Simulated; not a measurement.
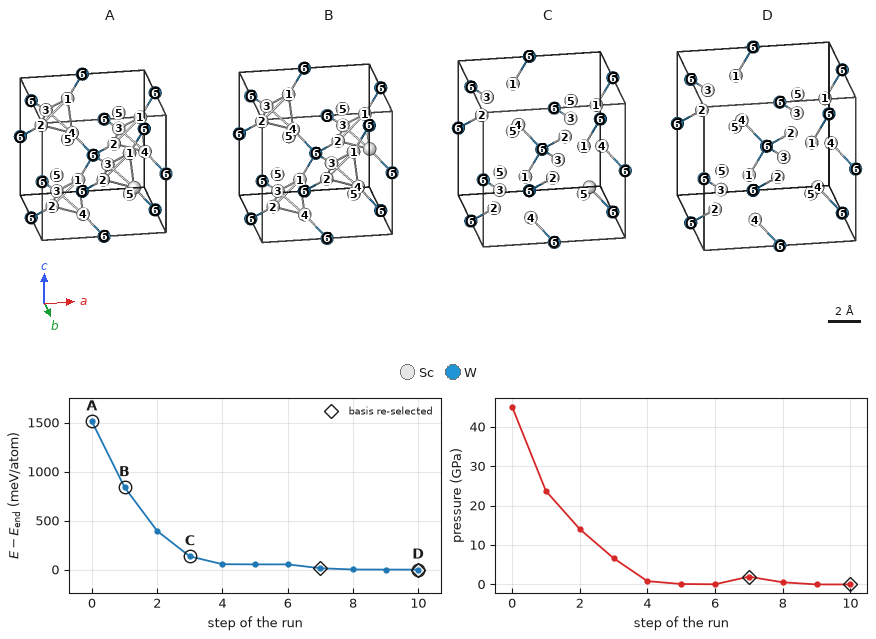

Frames of a relaxation of a crystal of Sc5W (a generated structure, set up in F-43m) (coarse preliminary run), marked on the history of the run. A ball-and-stick model of the conventional cell (4 times the calculation's cell), seen from a free direction. Lengths and directions refer to the drawn axes.

All numbers below come from DFT PBE, scalar-relativistic, plane waves, PAW.

The input:
```yaml
crystal:
  lattice:
    - [0.0, 3.9643148, 3.9643148]
    - [3.9643148, 0.0, 3.9643148]
    - [3.9643148, 3.9643148, 0.0]
  atoms:
    - { symbol: Sc, position: [0.35589614, 0.35589614, 0.35589614] }
    - { symbol: Sc, position: [0.35589614, 0.35589614, 0.93231159] }
    - { symbol: Sc, position: [0.35589614, 0.93231159, 0.35589614] }
    - { symbol: Sc, position: [0.93231159, 0.35589614, 0.35589614] }
    - { symbol: Sc, position: [0.75, 0.75, 0.75] }
    - { symbol: W, position: [0.5, 0.5, 0.5] }
basis:
  ecutwfc: 420
kpoints:
  mp_grid: { grid: [4, 4, 4] }
hamiltonian:
  xc: pbe
scf:
  occupations: { method: gaussian, width: 0.1 }
  lower_state_search: "off"
output:
  forces: true
  stress: true
  eigenvalues: true
relax:
  adjacent_minimum: "off"
  f_tol: 0.04
  max_steps: 70
  cell: { stress_tol: 0.4 }
```

Command:
```bash
dft run input.yaml --threads 1 --pin off --max-ram 2560MiB --backend cpu --events-out ev --progress --plain --runs-dir out
```

Question: What happens along the run?

Answer: The largest moves relative to the cell, 0.10 Å, are those of Sc1, Sc2, Sc3 and Sc4. Sc3 goes along [−1 1 1]. W stays in place. Cell: a = b = c 7.929 → 9.703 Å (+22.4 %). Volume +83.3 %. Near-neighbour distances that change, for instance: Sc1–Sc5 3.343 → 4.066 Å, Sc1–Sc2 2.375 → 3.076 Å, Sc1–Sc2 (another image) 3.232 → 3.786 Å, Sc1–W6 1.979 → 2.318 Å. The space group stays F-43m (No. 216). Over 8 accepted moves (10 points after the start) the energy falls by 1511 meV per atom. The largest force component goes from 1.7 to 0.0068 eV/Å. Pressure: 45.10 GPa at the start and −0.04 GPa at the end. At 2 points the geometry stayed and the basis and grid were re-selected for the new cell (energy shift of 39.3 meV per atom at most each time). Cost: 52 s on 1 thread of Arm Neoverse V2 (shared host), peak memory 0.43 GiB. Energy changes below include the shifts from bases selected anew. From step 0 to 1: Sc atoms move most (0.05 Å), volume +15.3 %, energy −671 meV per atom. From step 1 to 3: Sc atoms move most (0.11 Å), volume +30.5 %, energy −705 meV per atom. From step 3 to 10: Sc atoms move most (0.04 Å), volume +21.8 %, energy −135 meV per atom.

```json
{"step": "0", "E − E(0), meV/atom": "0.00", "largest force component, eV/Å": "1.6521", "pressure, GPa": "45.10", "volume, Å³/atom": "20.767", "note": ""}
{"step": "1", "E − E(0), meV/atom": "-670.70", "largest force component, eV/Å": "0.8369", "pressure, GPa": "23.70", "volume, Å³/atom": "23.950", "note": ""}
{"step": "2", "E − E(0), meV/atom": "-1116.83", "largest force component, eV/Å": "0.5938", "pressure, GPa": "14.02", "volume, Å³/atom": "27.441", "note": ""}
{"step": "3", "E − E(0), meV/atom": "-1376.02", "largest force component, eV/Å": "0.0702", "pressure, GPa": "6.63", "volume, Å³/atom": "31.263", "note": ""}
{"step": "4", "E − E(0), meV/atom": "-1455.96", "largest force component, eV/Å": "0.1459", "pressure, GPa": "0.79", "volume, Å³/atom": "35.015", "note": ""}
{"step": "5", "E − E(0), meV/atom": "-1457.63", "largest force component, eV/Å": "0.0498", "pressure, GPa": "0.07", "volume, Å³/atom": "35.463", "note": ""}
{"step": "6", "E − E(0), meV/atom": "-1457.74", "largest force component, eV/Å": "0.0002", "pressure, GPa": "0.00", "volume, Å³/atom": "35.477", "note": ""}
{"step": "7", "E − E(0), meV/atom": "-1497.07", "largest force component, eV/Å": "0.0059", "pressure, GPa": "1.92", "volume, Å³/atom": "35.477", "note": "same geometry, new basis"}
{"step": "8", "E − E(0), meV/atom": "-1509.98", "largest force component, eV/Å": "0.0099", "pressure, GPa": "0.50", "volume, Å³/atom": "37.264", "note": ""}
{"step": "9", "E − E(0), meV/atom": "-1510.96", "largest force component, eV/Å": "0.0068", "pressure, GPa": "-0.04", "volume, Å³/atom": "38.067", "note": ""}
{"step": "10", "E − E(0), meV/atom": "-1511.26", "largest force component, eV/Å": "0.0068", "pressure, GPa": "-0.04", "volume, Å³/atom": "38.067", "note": "same geometry, new basis"}
```
